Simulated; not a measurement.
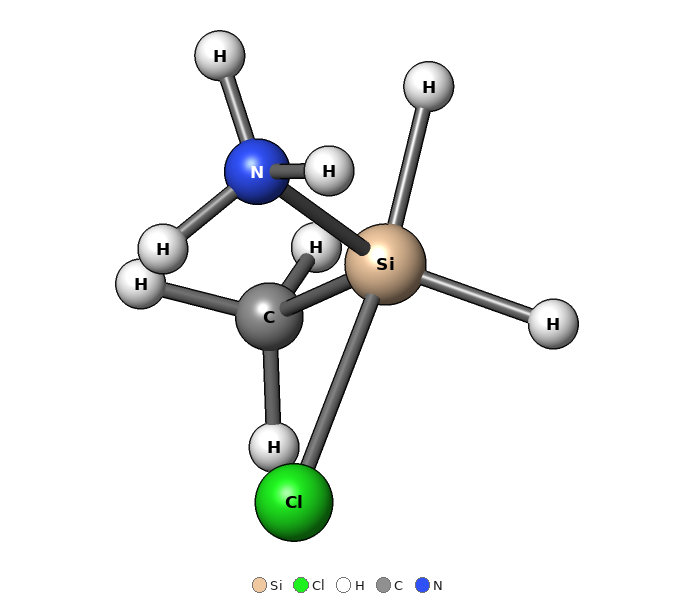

Harmonic vibrations computed with RKS PBE0-D4/def2-TZVP at a stationary point of the same level.

**How many imaginary frequencies does it have?**

A minimum: no imaginary frequency, and the lowest mode lies at 78 cm⁻¹.

**How many vibrational modes are there, and where do they lie?**

30 modes: 78, 82, 106, 188, 234, 310, 441, 508, 655, 670, 722, 810, 824, 899, 1032, 1113, 1272, 1280, 1440, 1448, 1598, 1641, 1967, 2222, 3049, 3125, 3167, 3436, 3555, 3585 cm⁻¹.

The PBE0-D4/def2-TZVP vibrational analysis behind this (12 atoms in its input) took 2.3 min of wall time on 4 threads of Arm Neoverse V1. The host was shared, so the time is rough. The program was a development build.
